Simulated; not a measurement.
# Reading g(r): amorphous 62TiO₂–38BaO (mol %)

Amorphous 62TiO₂–38BaO (mol %) at 4.47 g/cm³. 110 atoms were melted at 4000 K with the pair potential of Pedone and co-workers (2006) and cooled to 300 K at 20 K/ps. After that the atoms were relaxed with PBE in the fixed cell. g(r) compares the number of pairs at each distance with that of a uniform spread of atoms; distances are smeared by 0.09 Å.

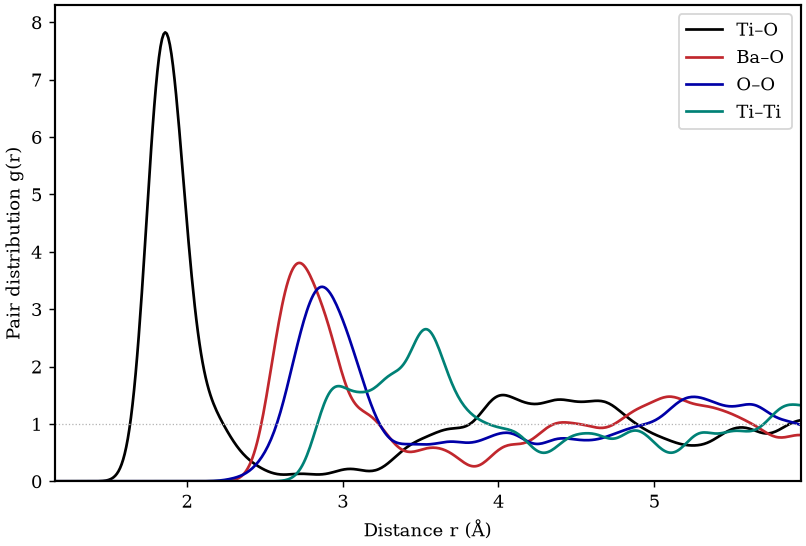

**Whose first peak comes first?** Ti–O, at 1.86 Å.

**How many O neighbours has a Ti atom, and does the number depend on a cutoff?** g(r) of Ti–O peaks at 1.9 Å. Counted to 2.6 Å, a Ti atom has 5.0 O neighbours on average, and 0.1 Å more makes that 5.1.

Values given without a source come from calculations.

The run (relaxation of atoms, PBE, Ba8Ti13O34, 110 atoms, k-mesh 1×1×1, cutoff 420 eV) took 9.3 min on 4 threads of Arm Neoverse V2, shared host.
